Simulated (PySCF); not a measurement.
# NMR shielding calculation, with input and output: C4H5F3

The run: NMR shielding calculation of C4H5F3. Method and program: GIAO PBE0/pcSseg-1 NMR shielding, non-relativistic, gas phase (PySCF 2.14.0).

The geometry comes from this level: GFN2-xTB, NEB image 0 of 0 to 8. It belongs to a series of runs on one base structure; here: NEB image 0 of 0 to 8. Figures and captions count atoms from 1; the log counts them from 0 in places.

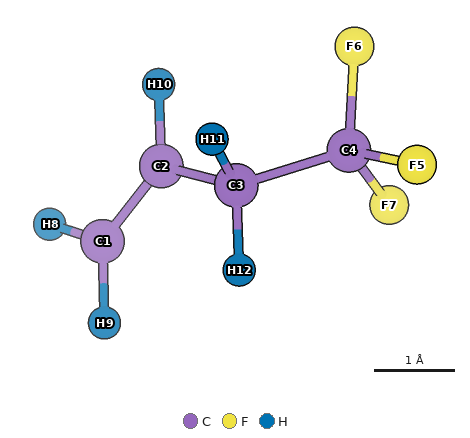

Fig. 1: The structure as given in the input (ball-and-stick view, seen at a tilt; atoms are numbered from 1 in the order of the input).

Input
```
{"job": {"kind": "nmr", "xc": "PBE0", "basis": "pcSseg-1", "pop": false}, "charge": 0, "multiplicity": 1}
C     -1.984900     0.218200     0.236700
C     -0.777400    -0.185400     0.578300
C      0.292800    -0.546800    -0.409800
C      1.540300     0.285500    -0.178400
F      2.524500    -0.042300    -1.032900
F      2.043900     0.130600     1.055000
F      1.320400     1.597800    -0.339400
H     -2.726000     0.468600     0.975000
H     -2.285000     0.310300    -0.794000
H     -0.490200    -0.270900     1.617200
H      0.582900    -1.595200    -0.299900
H     -0.040100    -0.371100    -1.433900
```

The first line tells a small driver script what to run in PySCF; the rest is the geometry in Å.

Launched with:
```bash
OMP_NUM_THREADS=1 python <driver script> task.json out
```

What the program printed
```
coarse grid: 10704 points
cycle   1  E = -454.2483741655  dE =  1.000e+00  |g| = 8.888e-01  |ddm| = 2.958e+00
cycle   2  E = -454.1208865301  dE =  1.275e-01  |g| = 1.301e+00  |ddm| = 1.069e+00
cycle   3  E = -454.3849652853  dE = -2.641e-01  |g| = 7.543e-02  |ddm| = 6.440e-01
cycle   4  E = -454.3858175142  dE = -8.522e-04  |g| = 4.648e-02  |ddm| = 8.916e-02
cycle   5  E = -454.3863055191  dE = -4.880e-04  |g| = 1.354e-02  |ddm| = 3.969e-02
cycle   6  E = -454.3863480761  dE = -4.256e-05  |g| = 2.583e-03  |ddm| = 1.041e-02
cycle   7  E = -454.3863496474  dE = -1.571e-06  |g| = 3.300e-04  |ddm| = 2.245e-03
final grid: 106504 points
cycle   8  E = -454.4473326838  dE = -4.398e-05  |g| = 7.311e-03  |ddm| = 2.130e-02
cycle   9  E = -454.4473281740  dE =  4.510e-06  |g| = 9.196e-03  |ddm| = 1.123e-02
cycle  10  E = -454.4473445890  dE = -1.642e-05  |g| = 1.004e-03  |ddm| = 5.844e-03
cycle  11  E = -454.4473447718  dE = -1.828e-07  |g| = 2.929e-04  |ddm| = 8.103e-04
cycle  12  E = -454.4473447887  dE = -1.692e-08  |g| = 1.262e-04  |ddm| = 2.716e-04
cycle  13  E = -454.4473447923  dE = -3.586e-09  |g| = 2.185e-05  |ddm| = 9.874e-05
cycle  14  E = -454.4473447924  dE = -1.025e-10  |g| = 5.369e-06  |ddm| = 1.907e-05
```

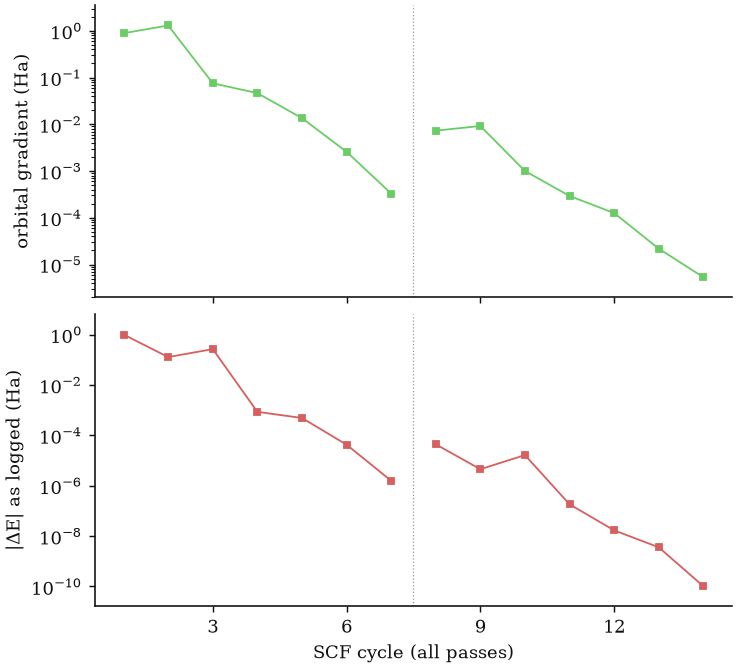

Fig. 2: Convergence of the self-consistent field: orbital gradient and size of the energy change against the SCF cycle. The dotted line marks the change from a coarse to the final integration grid. The first 7 cycles use a coarse grid, the final grid takes over at cycle 8, and the field converges after 14 cycles in all.

```
converged SCF energy = -454.4473447924

GIAO shielding tensors (ppm)
atom      isotropic    diamagn.    paramagn.     s11        s22        s33       span
  0 C       58.070     253.664    -195.594    -58.043     73.598    158.656    216.699
  1 C       49.860     256.577    -206.717    -71.314     57.992    162.902    234.217
  2 C      141.796     249.660    -107.864    125.032    141.360    158.995     33.963
  3 C       51.890     242.378    -190.488     49.482     50.747     55.441      5.959
  4 F      249.798     471.273    -221.474    160.783    246.438    342.174    181.392
  5 F      258.243     474.340    -216.098    171.403    262.307    341.018    169.615
  6 F      252.492     474.946    -222.454    165.328    258.061    334.086    168.758
  7 H       26.059      29.210      -3.152     23.009     25.201     29.966      6.958
  8 H       26.053      30.983      -4.930     22.347     25.622     30.191      7.843
  9 H       25.478      31.477      -5.999     22.810     24.487     29.137      6.327
 10 H       28.678      29.436      -0.758     25.242     27.947     32.845      7.603
 11 H       28.991      30.948      -1.958     25.755     28.780     32.437      6.682
```

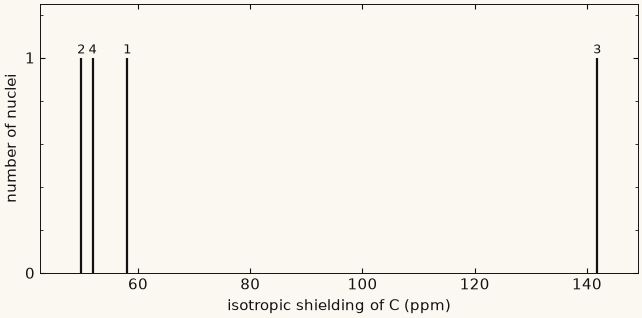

Fig. 3: Isotropic shieldings of the carbon nuclei in this fixed geometry, labelled by atom number; shielding grows to the right, so chemical shift grows to the left. The least shielded is C2 (49.9 ppm), the most shielded C3 (141.8 ppm).

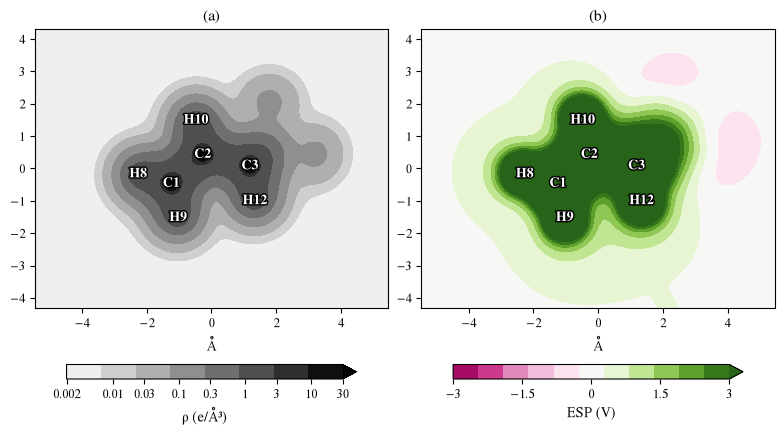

Fig. 4: (a) total electron density; (b) electrostatic potential on the plane of atoms H8, C1 and H9. Atoms in the plane: C and H. C–C (1.32 Å): ρ is about 2.3 e/Å³ halfway. C–H (1.08 Å): ρ is about 2 e/Å³ halfway. C–C (1.50 Å): ρ at the midpoint is about 1.7 e/Å³.

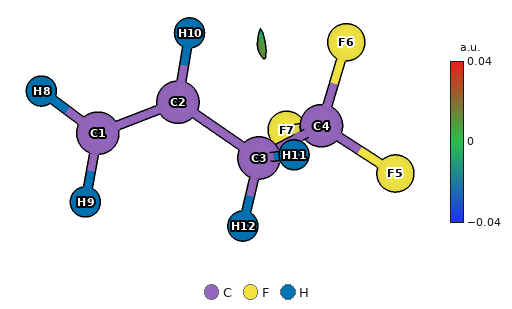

Fig. 5: Non-covalent interaction (NCI) plot: the surface where the reduced density gradient is 0.5, for densities under 0.05 a.u., coloured by sign(λ₂)ρ; seen at a tilt. Between H10 and C2 on one side and F6 and C4 on the other: a weak, van der Waals-like contact (green).

Summary

| quantity | value |
| --- | --- |
| outcome | converged |
| total energy | −454.447345 hartree |
| HOMO | −8.11 eV |
| LUMO | −0.11 eV |
| dipole moment | 2.31 D |
| isotropic shielding, C | 49.9 to 141.8 ppm |
| isotropic shielding, F | 249.8 to 258.2 ppm |
| isotropic shielding, H | 25.5 to 29.0 ppm |
| hardware | 1 CPU thread, shared host |
| wall time | 41 s |
| peak memory | 0.7 GiB |

Hardware: one thread of Intel Xeon at 2.5 GHz. The machine was shared with other jobs.
